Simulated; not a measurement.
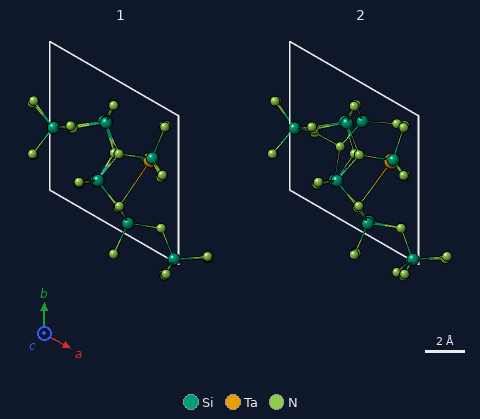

Two geometries of a defect cell of composition Si$_{16}$TaN$_{24}$ (cell charge −1), drawn at one scale. One is the start of a relaxation, the other its converged end. The picture is a ball-and-stick view of the cell of the calculation, reduced to other axes (origin shifted), seen along the c axis. Lengths and directions refer to the drawn axes.

Theory: DFT, HSE06, PAW, plane waves. Set-up: plane-wave cutoff 420 eV; k-point mesh 1 × 1 × 1; mesh shifted by (0.25, 0.25, 0.25); no spin polarisation; atoms relaxed in a fixed cell; force threshold 0.03 eV/Å; at most 80 steps.

Q: Which one is relaxed?

A: Structure 2 is the relaxed one. The largest moves, 0.80 Å, are those of Si and N atoms. Largest moves by element: N 0.80 Å, Si 0.79 Å, Ta 0.08 Å. The cell doesn't change. Some distances before and after: N–Si 2.923 → 1.780 Å, N–N 2.543 → 1.487 Å, Si–Si 3.760 → 2.958 Å, N–Si 1.779 → 2.509 Å. New bonds form: N–N (2.54 → 1.49 Å), N–Si (2.92 → 1.78 Å). Bonds break: N–Si (1.78 → 2.51 Å). Among the angles between lasting bonds that change: N–Si–N 112.5° → 127.0°, N–Si–N 115.8° → 104.2°, Si–N–Si 136.5° → 147.8°. Over 17 geometry steps the energy falls by 2.328 eV per cell of the calculation. The largest force component goes from 0.52 to 0.0071 eV/Å. Cost: 7.1 min on 7 threads of Arm Neoverse-V2, peak memory 1.7 GiB.

Limits of the set-up: the periodic images lie only 7.6 Å apart, so the values are limited by the cell's size; the cell is charged, on a uniform background, and energies carry no finite-size correction.
